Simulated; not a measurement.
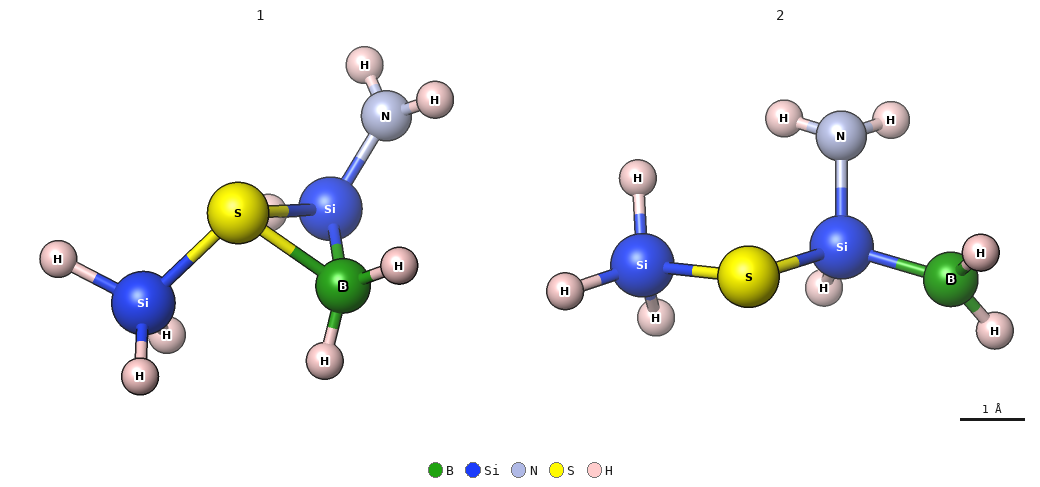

Two geometries of BSi$_{2}$NH$_{8}$S (coarse preliminary run), drawn at one scale. One is the start of a relaxation, the other its converged end. The picture is a ball-and-stick view, seen at a tilt.

Computed with RKS PBE-D4/def2-SVP. Set-up: force threshold 0.03 eV/Å; at most 200 steps.

Which of the two is the end point?

Answer. Structure 1 is the relaxed one. The start comes from a force field. Over 30 accepted moves (31 points after the start) the energy falls by 139.5 kJ/mol. The largest force component goes from 2.3 to 0.027 eV/Å. The line search rejected the trial step at point 9 of the run, counted from 0. An H atom moves most after the best rigid fit: 2.49 Å. By element the largest moves are H 2.49 Å, B 1.39 Å, N 1.29 Å, S 1.06 Å, Si 0.98 Å. Some distances before and after: B–S 3.302 → 2.048 Å, S–Si 2.138 → 2.422 Å, H–N 1.106 → 1.022 Å, H–Si 1.421 → 1.505 Å. Among the angles between lasting bonds that change: B–Si–S 110.4° → 54.5°, B–Si–H 109.3° → 129.2°, B–Si–N 108.0° → 124.3°. Among other motions, groups turn about S–Si by about 75°, S–Si by about 50°.

Run time: the run behind this (13 atoms in its input) took 32 s of wall time on 4 threads of Intel Xeon 6975P-C. Launch command: `dft run in.yaml --threads 4 --pin off --events-out ev --progress --plain --max-ram 10444MiB`. The host was shared, and the program was a development build.
